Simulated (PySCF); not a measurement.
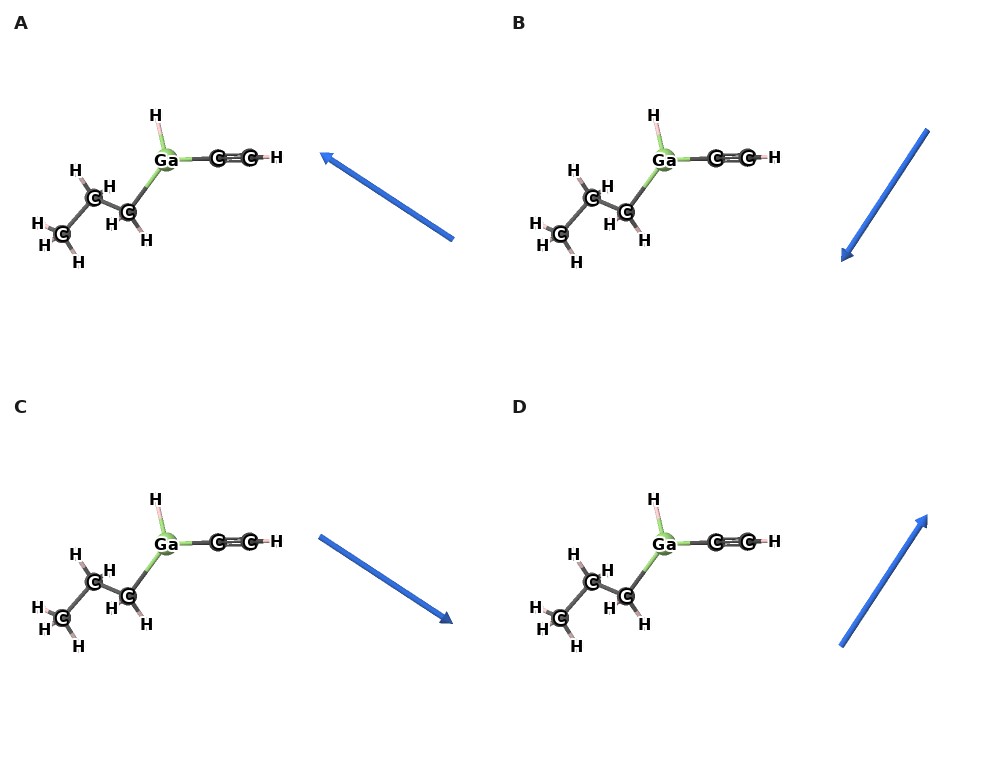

The same molecule four times, each with an arrow. The computed structure is the end point of a GFN2-xTB optimisation. No frequency run is at hand to confirm it as a minimum. Properties computed with B3LYP/pcJ-1 (pcSseg-1 on Ga), gas phase (PySCF 2.14.0).

**Which arrow points along the dipole moment, from the negative to the positive end?**

B. The dipole moment is 0.96 D.

The geometry is semi-empirical. Around Ga such bond lengths and angles can be off by a tenth of an ångström or more and by several degrees, and values that hang on the shape move with them.

Timing: the PySCF run behind this (15 atoms in its input) took 61 s on one thread of Intel Xeon Platinum 8488C, with a peak memory of 1.1 GiB. The host was shared, so the time is rough.
